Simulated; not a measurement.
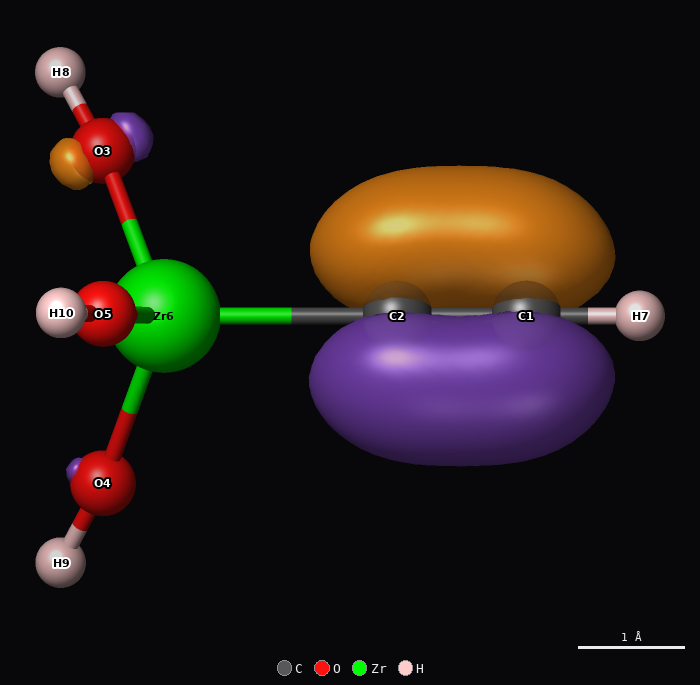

*C2H4O3Zr. The HOMO at ±0.15 Å⁻³ᐟ² (orange and purple are the two phases), seen from one side.*

Geometry: PBE0-D4/def2-SVP; core potentials replace the inner electrons of Zr.

These are results of isolated molecule in a Gaussian basis; Kohn-Sham density functional theory, functional PBE0, not measurements.

```yaml
atoms:
  - { symbol: C, position_ang: [1.2962, -2.1988, -1.2095] }
  - { symbol: C, position_ang: [0.7584, -1.2668, -0.6208] }
  - { symbol: O, position_ang: [-0.8573, 1.6441, -0.8751] }
  - { symbol: O, position_ang: [-1.6497, -0.3046, 1.4819] }
  - { symbol: O, position_ang: [1.1092, 1.2332, 1.5634] }
  - { symbol: Zr, position_ang: [-0.2124, 0.4176, 0.4450] }
  - { symbol: H, position_ang: [1.7683, -3.0168, -1.7263] }
  - { symbol: H, position_ang: [-1.2183, 2.3245, -1.4405] }
  - { symbol: H, position_ang: [-2.3898, -0.5506, 2.0340] }
  - { symbol: H, position_ang: [1.6818, 1.7158, 2.1567] }
```

What is the character of this orbital?

Its weight (Hirshfeld) is mainly on C1 (about 45 %) and C2 (about 45 %); π-bonding across C1–C2. It is one of a degenerate set, so its orientation is arbitrary. Its energy is −7.59 eV.

Time and hardware: the run behind this (10 atoms in its input) took 7.8 s of wall time on 2 threads of Arm Neoverse V2. Command: `dft run input.yaml --threads 2 --pin off --max-ram 5220MiB --events-out events.jsonl --progress --plain --runs-dir runs`. The host was shared, so the time is rough. The program was a development build.
